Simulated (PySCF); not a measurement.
**Geometry relaxation of C3H10OSi**

The run: geometry relaxation of C3H10OSi, SMILES C[Si](C)(C)O. Method and program: PBE0-D3(BJ)/def2-SVP geometry optimisation, gas phase (PySCF 2.14.0).

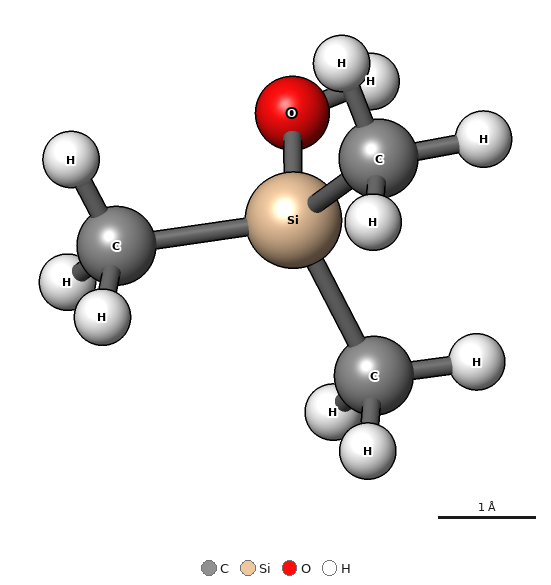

Figure 1. The starting structure (ball-and-stick view, seen at a tilt).

The input
```
{"job": {"xc": "PBE0", "basis": "def2-SVP", "d3": "d3bj", "grid": 2, "kind": "geom", "shake": 0.01}, "charge": 0, "multiplicity": 1}
C      0.459370     1.701222     0.322169
Si    -0.209222     0.008952    -0.222856
C      1.109779    -0.972588    -1.154426
C     -0.789487    -0.923188     1.316370
O     -1.404374     0.157658    -1.340470
H      0.737481     2.323393    -0.543416
H      1.307801     1.641630     0.975245
H     -0.306241     2.296528     0.846085
H      0.750082    -1.931307    -1.443347
H      1.456251    -0.443242    -2.023908
H      1.991170    -1.145741    -0.511836
H     -0.011304    -1.121483     2.025972
H     -1.611823    -0.352102     1.844470
H     -1.274487    -1.879356     1.052866
H     -2.215925     0.614252    -1.128249
```

The first line tells a small driver script what to run in PySCF; the rest is the geometry in Å.

Run on 1 CPU thread, shared host.

Command:
```bash
OMP_NUM_THREADS=1 python <driver script> task.json out
```

What the program printed
```
step   0  E = -484.55004897  max force = 0.035684
step   1  E = -484.55385111  max force = 0.010646
step   2  E = -484.55489331  max force = 0.003456
step   3  E = -484.55526271  max force = 0.001289
step   4  E = -484.55531096  max force = 0.000705
step   5  E = -484.55534448  max force = 0.000383
step   6  E = -484.55537563  max force = 0.000872
step   7  E = -484.55542533  max force = 0.001351
step   8  E = -484.55545871  max force = 0.001021
step   9  E = -484.55547224  max force = 0.000342
optimisation converged
```

Trajectory as extended XYZ (Å, eV, eV/Å), 10 frames, from step=0 to step=9
```
15
Properties=species:S:1:pos:R:3:forces:R:3 step=0 energy=-13185.27843
C     0.4594    1.7012    0.3222   -1.0817   0.1479  -0.8230
Si   -0.2092    0.0089   -0.2229    1.2702  -0.1833   0.6889
C     1.1098   -0.9726   -1.1544    0.2586   0.8806   1.5399
C    -0.7895   -0.9232    1.3164   -1.8350   0.5489  -0.5060
O    -1.4044    0.1577   -1.3405   -0.6392   0.0468  -0.6659
H     0.7375    2.3234   -0.5434    0.1323  -0.1386  -0.1086
H     1.3078    1.6416    0.9752    0.8439  -0.1983   0.6130
H    -0.3062    2.2965    0.8461   -0.1074  -0.1330   0.1244
H     0.7501   -1.9313   -1.4433   -0.5631  -1.1818  -0.4513
H     1.4563   -0.4432   -2.0239    0.1835   0.4525  -0.7816
H     1.9912   -1.1457   -0.5118   -0.0559   0.0519   0.0148
H    -0.0113   -1.1215    2.0260    0.8091  -0.1262   0.6676
H    -1.6118   -0.3521    1.8445    0.7634  -0.2607  -0.3246
H    -1.2745   -1.8794    1.0529    0.2182  -0.0442  -0.1022
H    -2.2159    0.6142   -1.1282   -0.1970   0.1374   0.1145
15
Properties=species:S:1:pos:R:3:forces:R:3 step=1 energy=-13185.38189
C     0.8145    1.5645   -0.2723   -0.0187   0.0016   0.3565
Si   -0.1880   -0.0284   -0.2257   -0.2985   0.2671  -0.0115
C     0.8775   -1.4882   -0.6975    0.0015   0.1209  -0.3108
C    -0.9650   -0.2449    1.4745    0.4215  -0.5474  -0.0783
O    -1.4281    0.0645   -1.3635    0.1759  -0.1809  -0.0357
H     1.1175    1.8880   -1.2770    0.0059  -0.1333  -0.1183
H     1.7206    1.4812    0.3532   -0.0220  -0.0006  -0.0581
H     0.2079    2.3760    0.1631    0.0105   0.0464  -0.0177
H     0.3297   -2.4333   -0.8296   -0.1047   0.0751   0.0422
H     1.3466   -1.2354   -1.6647    0.0356  -0.1340   0.0371
H     1.6848   -1.6600    0.0272    0.0524   0.0462   0.0903
H    -0.1906   -0.3603    2.2540   -0.0747   0.0587  -0.0355
H    -1.6327    0.5623    1.7740   -0.1861   0.3634   0.0453
H    -1.5525   -1.1772    1.4625   -0.0319  -0.0052   0.0550
H    -2.1520    0.6632   -1.1655    0.0333   0.0220   0.0396
15
Properties=species:S:1:pos:R:3:forces:R:3 step=2 energy=-13185.41025
C     0.8110    1.5665   -0.2551   -0.0496   0.0843   0.1777
Si   -0.1937   -0.0198   -0.2248   -0.0935   0.0863  -0.0030
C     0.8718   -1.4721   -0.7081    0.0982   0.0555  -0.1537
C    -0.9568   -0.2581    1.4759    0.0051  -0.1431   0.0001
O    -1.4166    0.0522   -1.3768    0.0549  -0.0698  -0.0066
H     1.1167    1.8570   -1.2714    0.0008  -0.0716  -0.0329
H     1.7182    1.4795    0.3658   -0.0080  -0.0150  -0.0219
H     0.2139    2.3941    0.1645    0.0355   0.0218  -0.0389
H     0.3011   -2.4049   -0.8259   -0.0540   0.0168   0.0450
H     1.3503   -1.2482   -1.6764    0.0070  -0.0669   0.0177
H     1.6744   -1.6423    0.0265   -0.0132  -0.0014   0.0179
H    -0.1825   -0.3601    2.2541   -0.0072   0.0444  -0.0080
H    -1.6253    0.5686    1.7696    0.0524  -0.0070  -0.0335
H    -1.5487   -1.1885    1.4784   -0.0168   0.0325   0.0382
H    -2.1437    0.6484   -1.1833   -0.0118   0.0332   0.0017
15
Properties=species:S:1:pos:R:3:forces:R:3 step=3 energy=-13185.42030
C     0.8044    1.5743   -0.2368   -0.0491   0.0468   0.0183
Si   -0.1984   -0.0126   -0.2253    0.0556  -0.0455  -0.0017
C     0.8703   -1.4621   -0.7197    0.0637   0.0439  -0.0172
C    -0.9508   -0.2726    1.4758   -0.0663  -0.0219  -0.0095
O    -1.4096    0.0477   -1.3876   -0.0423   0.0225   0.0205
H     1.1173    1.8297   -1.2614    0.0135  -0.0051   0.0056
H     1.7104    1.4804    0.3829    0.0052  -0.0141   0.0100
H     0.2207    2.4212    0.1608    0.0165   0.0019  -0.0286
H     0.2753   -2.3825   -0.8161   -0.0109  -0.0140   0.0262
H     1.3545   -1.2711   -1.6903   -0.0149  -0.0077  -0.0049
H     1.6664   -1.6354    0.0223   -0.0211  -0.0212  -0.0041
H    -0.1725   -0.3570    2.2505    0.0273   0.0104   0.0024
H    -1.6110    0.5637    1.7617    0.0191  -0.0217  -0.0040
H    -1.5488   -1.1979    1.4983    0.0015   0.0155   0.0107
H    -2.1380    0.6464   -1.2025    0.0021   0.0101  -0.0235
15
Properties=species:S:1:pos:R:3:forces:R:3 step=4 energy=-13185.42161
C     0.8018    1.5770   -0.2328   -0.0198   0.0076  -0.0103
Si   -0.1990   -0.0120   -0.2260    0.0326  -0.0270  -0.0049
C     0.8706   -1.4610   -0.7220    0.0203   0.0228   0.0019
C    -0.9498   -0.2777    1.4753   -0.0362   0.0104  -0.0020
O    -1.4103    0.0511   -1.3887   -0.0295   0.0140   0.0208
H     1.1230    1.8232   -1.2573    0.0148   0.0022   0.0077
H     1.7046    1.4804    0.3915    0.0003  -0.0027   0.0126
H     0.2210    2.4299    0.1542    0.0002   0.0009  -0.0129
H     0.2692   -2.3788   -0.8086    0.0002  -0.0096   0.0108
H     1.3521   -1.2794   -1.6955   -0.0135  -0.0002  -0.0060
H     1.6657   -1.6369    0.0200   -0.0082  -0.0089  -0.0034
H    -0.1670   -0.3574    2.2464    0.0128   0.0004   0.0006
H    -1.6076    0.5602    1.7616    0.0110  -0.0179  -0.0003
H    -1.5485   -1.2019    1.5040    0.0040   0.0012   0.0017
H    -2.1355    0.6556   -1.2095    0.0109   0.0068  -0.0163
15
Properties=species:S:1:pos:R:3:forces:R:3 step=5 energy=-13185.42253
C     0.8001    1.5781   -0.2302    0.0136  -0.0197  -0.0175
Si   -0.1996   -0.0121   -0.2266   -0.0072   0.0069  -0.0057
C     0.8690   -1.4611   -0.7238   -0.0194  -0.0084   0.0074
C    -0.9488   -0.2820    1.4750    0.0110   0.0168   0.0033
O    -1.4118    0.0566   -1.3886   -0.0049  -0.0098   0.0134
H     1.1356    1.8166   -1.2519    0.0112   0.0015   0.0059
H     1.6958    1.4812    0.4047   -0.0071   0.0089   0.0117
H     0.2185    2.4361    0.1432   -0.0110   0.0006  -0.0001
H     0.2635   -2.3777   -0.7991    0.0068  -0.0015  -0.0031
H     1.3437   -1.2878   -1.7019   -0.0060   0.0023  -0.0045
H     1.6656   -1.6383    0.0158    0.0069   0.0067  -0.0033
H    -0.1608   -0.3592    2.2418   -0.0042  -0.0061  -0.0008
H    -1.6046    0.5555    1.7642   -0.0044  -0.0010   0.0037
H    -1.5466   -1.2062    1.5081    0.0040  -0.0080  -0.0053
H    -2.1292    0.6724   -1.2179    0.0108   0.0110  -0.0051
15
Properties=species:S:1:pos:R:3:forces:R:3 step=6 energy=-13185.42337
C     0.7998    1.5778   -0.2276    0.0351  -0.0315  -0.0128
Si   -0.2006   -0.0121   -0.2271   -0.0309   0.0307  -0.0046
C     0.8646   -1.4625   -0.7261   -0.0449  -0.0312   0.0082
C    -0.9472   -0.2852    1.4754    0.0439   0.0138   0.0069
O    -1.4137    0.0627   -1.3880    0.0104  -0.0274   0.0052
H     1.1549    1.8082   -1.2446    0.0060  -0.0010   0.0025
H     1.6842    1.4837    0.4237   -0.0120   0.0146   0.0091
H     0.2141    2.4401    0.1283   -0.0160   0.0005   0.0059
H     0.2570   -2.3790   -0.7888    0.0091   0.0054  -0.0110
H     1.3292   -1.2966   -1.7101    0.0018   0.0039  -0.0024
H     1.6662   -1.6385    0.0081    0.0172   0.0173  -0.0043
H    -0.1545   -0.3622    2.2379   -0.0153  -0.0083  -0.0010
H    -1.6019    0.5509    1.7691   -0.0140   0.0099   0.0042
H    -1.5431   -1.2103    1.5105    0.0010  -0.0109  -0.0089
H    -2.1188    0.6953   -1.2282    0.0086   0.0142   0.0029
15
Properties=species:S:1:pos:R:3:forces:R:3 step=7 energy=-13185.42473
C     0.8019    1.5753   -0.2226    0.0487  -0.0320   0.0014
Si   -0.2031   -0.0119   -0.2271   -0.0423   0.0473  -0.0009
C     0.8532   -1.4666   -0.7312   -0.0611  -0.0503   0.0076
C    -0.9435   -0.2894    1.4775    0.0695   0.0024   0.0094
O    -1.4172    0.0736   -1.3858    0.0185  -0.0391  -0.0052
H     1.1962    1.7898   -1.2284   -0.0021  -0.0041  -0.0029
H     1.6610    1.4904    0.4633   -0.0140   0.0155   0.0030
H     0.2056    2.4442    0.0981   -0.0163   0.0008   0.0080
H     0.2442   -2.3839   -0.7712    0.0086   0.0119  -0.0159
H     1.2963   -1.3121   -1.7268    0.0110   0.0059   0.0004
H     1.6681   -1.6368   -0.0107    0.0246   0.0243  -0.0060
H    -0.1446   -0.3690    2.2336   -0.0236  -0.0076  -0.0004
H    -1.5972    0.5438    1.7798   -0.0210   0.0189   0.0022
H    -1.5364   -1.2163    1.5126   -0.0052  -0.0089  -0.0107
H    -2.0942    0.7410   -1.2484    0.0047   0.0152   0.0100
15
Properties=species:S:1:pos:R:3:forces:R:3 step=8 energy=-13185.42563
C     0.8063    1.5713   -0.2178    0.0333  -0.0161   0.0101
Si   -0.2051   -0.0116   -0.2260   -0.0237   0.0331   0.0042
C     0.8415   -1.4709   -0.7364   -0.0429  -0.0390   0.0041
C    -0.9405   -0.2911    1.4802    0.0525  -0.0073   0.0079
O    -1.4200    0.0819   -1.3827    0.0099  -0.0268  -0.0086
H     1.2319    1.7726   -1.2135   -0.0053  -0.0046  -0.0047
H     1.6425    1.4970    0.4968   -0.0088   0.0082  -0.0016
H     0.2004    2.4445    0.0730   -0.0084   0.0006   0.0036
H     0.2341   -2.3896   -0.7600    0.0048   0.0099  -0.0109
H     1.2664   -1.3221   -1.7408    0.0109   0.0056   0.0013
H     1.6704   -1.6339   -0.0301    0.0175   0.0174  -0.0054
H    -0.1401   -0.3759    2.2339   -0.0184  -0.0038   0.0005
H    -1.5940    0.5403    1.7883   -0.0149   0.0147  -0.0017
H    -1.5331   -1.2186    1.5116   -0.0082  -0.0019  -0.0076
H    -2.0706    0.7785   -1.2639    0.0015   0.0100   0.0089
15
Properties=species:S:1:pos:R:3:forces:R:3 step=9 energy=-13185.42600
C     0.8108    1.5680   -0.2154    0.0081  -0.0009   0.0081
Si   -0.2055   -0.0116   -0.2243    0.0001   0.0075   0.0062
C     0.8356   -1.4735   -0.7392   -0.0124  -0.0119  -0.0007
C    -0.9401   -0.2907    1.4820    0.0176  -0.0083   0.0040
O    -1.4208    0.0853   -1.3800   -0.0007  -0.0068  -0.0059
H     1.2469    1.7634   -1.2076   -0.0031  -0.0030  -0.0029
H     1.6378    1.4991    0.5101   -0.0013   0.0006  -0.0017
H     0.2008    2.4426    0.0637   -0.0001   0.0004  -0.0007
H     0.2304   -2.3933   -0.7591    0.0011   0.0034  -0.0027
H     1.2534   -1.3231   -1.7466    0.0040   0.0029   0.0008
H     1.6722   -1.6320   -0.0407    0.0045   0.0050  -0.0025
H    -0.1427   -0.3804    2.2378   -0.0072  -0.0008   0.0012
H    -1.5934    0.5413    1.7904   -0.0039   0.0054  -0.0034
H    -1.5356   -1.2168    1.5087   -0.0063   0.0030  -0.0033
H    -2.0595    0.7940   -1.2671   -0.0004   0.0035   0.0036
```

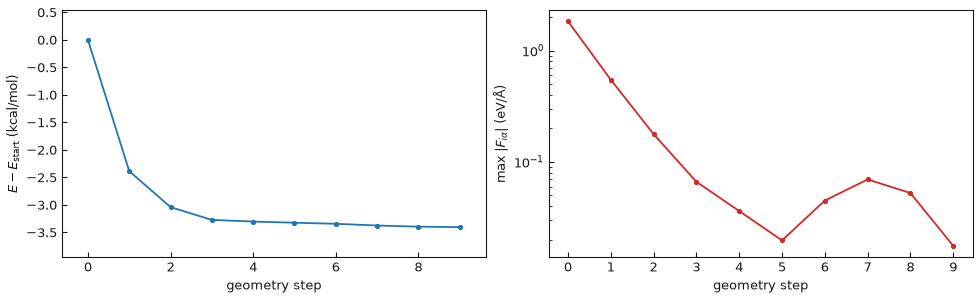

Figure 2. Progress of the relaxation, step by step (steps are counted from 0).

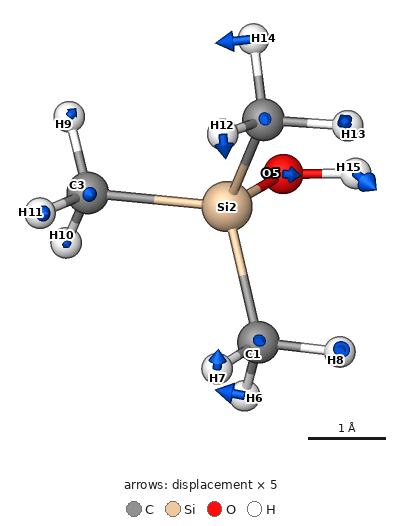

Figure 3. The starting structure with the displacements as blue arrows, magnified 5 times (ball-and-stick view, seen at a tilt). The two geometries are laid on each other by the best rigid fit. The energy falls by 3.40 kcal/mol in 9 geometry steps. The largest force component goes from 1.8 to 0.018 eV/Å. The largest moves after the best rigid fit, 0.10 Å, are those of H14 and H15. By element the largest moves are H 0.10 Å, O 0.05 Å, C 0.04 Å, Si 0.01 Å. Among the contacts that change: C3–H9 1.064 → 1.101 Å, Si2–O5 1.643 → 1.680 Å, C4–H13 1.132 → 1.102 Å, C1–H7 1.072 → 1.102 Å. Among the angles that change: H13–C4–H14 103.2° → 107.9°, Si2–O5–H15 120.7° → 116.3°, H6–C1–H8 104.1° → 107.8°. (Atoms are counted from 1 in the order of the input.)

Summary

| quantity | value |
| --- | --- |
| outcome | converged |
| total energy | −484.555472 hartree |
| dipole moment | 1.37 D |
| point group | Cs |
| wall time | 72 s |
| peak memory | 0.7 GiB |

Hardware used: one thread of Arm Neoverse V1. The machine was shared with other jobs.
